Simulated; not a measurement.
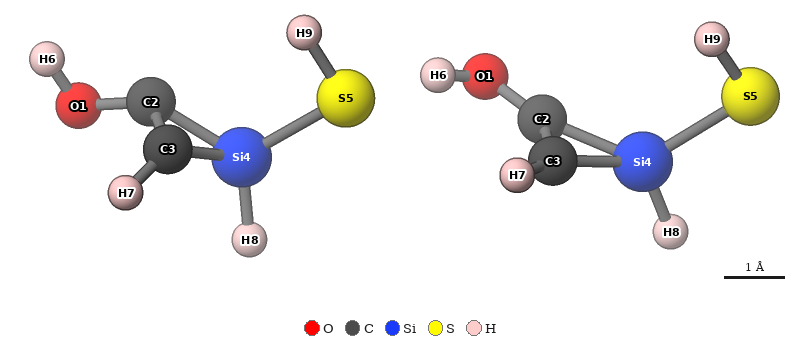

Two geometries of C2H4OSSi (coarse preliminary run), drawn at one scale. One is the start of a relaxation, the other its converged end. Style: ball-and-stick. Shown at a tilt.

The calculation used an electronic-structure code, RKS PBE-D4/def2-SVP. (force threshold 0.03 eV/Å; at most 200 steps)

**Which of the two is the end point?**

The right one is the relaxed one. The start comes from a force field. O1 moves most after the best rigid fit: 0.51 Å. Largest moves by element: O 0.51 Å, H 0.51 Å, C 0.37 Å, S 0.21 Å, Si 0.18 Å. Some distances before and after: C3–Si4 1.728 → 1.827 Å, C2–C3 1.303 → 1.365 Å, O1–H6 1.041 → 0.982 Å, Si4–H8 1.455 → 1.500 Å. Among the angles between lasting bonds that change: O1–C2–Si4 131.7° → 153.6°, Si4–C3–H7 135.2° → 154.7°, C3–Si4–S5 106.8° → 124.8°. The energy falls by 49.8 kcal/mol in 9 accepted moves (10 points after the start). Largest force component: 4.8 eV/Å at the start, 0.03 eV/Å at the end. The line search rejected the trial step at point 4 of the run, counted from 0.

Timing: the run behind this (9 atoms in its input) took 13 s of wall time on 4 threads of Arm Neoverse V1. Launch command: `dft run in.yaml --threads 4 --pin off --events-out ev --progress --plain --max-ram 10444MiB`. The host was shared, and the program was a development build.
